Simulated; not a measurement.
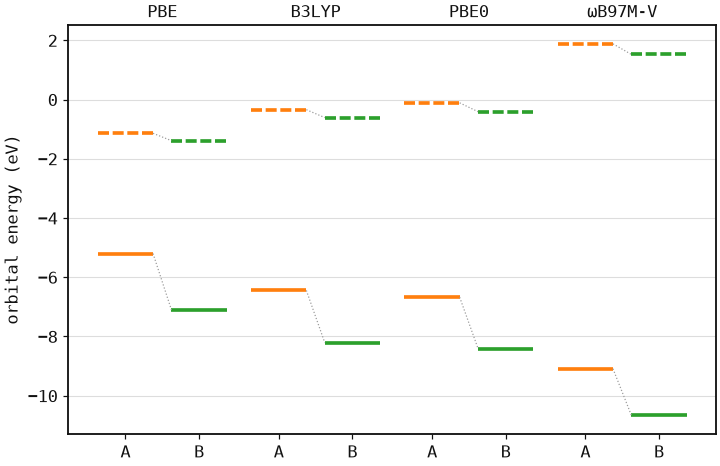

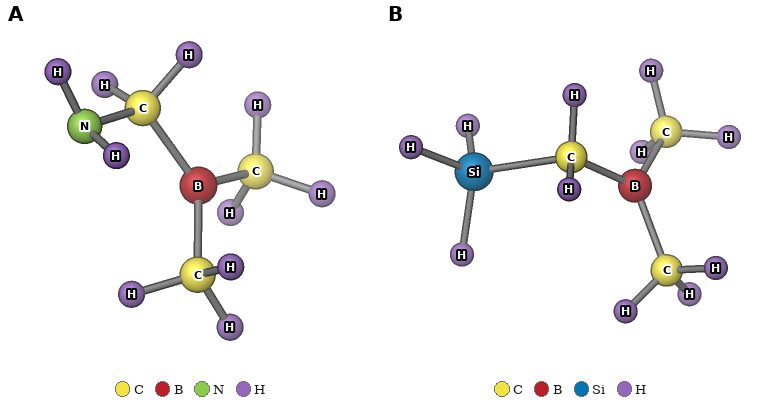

One change: A, C₃H₁₀BN (SMILES CB(C)CN), becomes B, C₃H₁₁BSi (SMILES CB(C)C[SiH3]). NH₂ on C is replaced by SiH₃. HOMO (solid) and LUMO (dashed) computed in def2-TZVPP at PBE0-D4/def2-TZVP geometries, both minima by their frequencies, gas phase. Empty levels above zero depend strongly on the basis.

Q: What does the change do to HOMO and LUMO?

A: PBE: the HOMO falls by 1.90 eV, the LUMO falls by 0.25 eV, and the separation goes from 4.06 to 5.72 eV. B3LYP: the HOMO falls by 1.76 eV, the LUMO falls by 0.27 eV, and the separation goes from 6.10 to 7.60 eV. PBE0: the HOMO falls by 1.74 eV, the LUMO falls by 0.30 eV, and the separation goes from 6.56 to 8.00 eV. ωB97M-V: the HOMO falls by 1.57 eV, the LUMO falls by 0.36 eV, and the separation goes from 10.97 to 12.19 eV.

Q: Do the functionals agree on the effect?

A: They agree on the direction for both levels; the HOMO shift lies between −1.90 and −1.57 eV and the LUMO shift between −0.36 and −0.25 eV, while the separations themselves differ by up to 6.9 eV between functionals.

Note: one conformer of each flexible molecule.
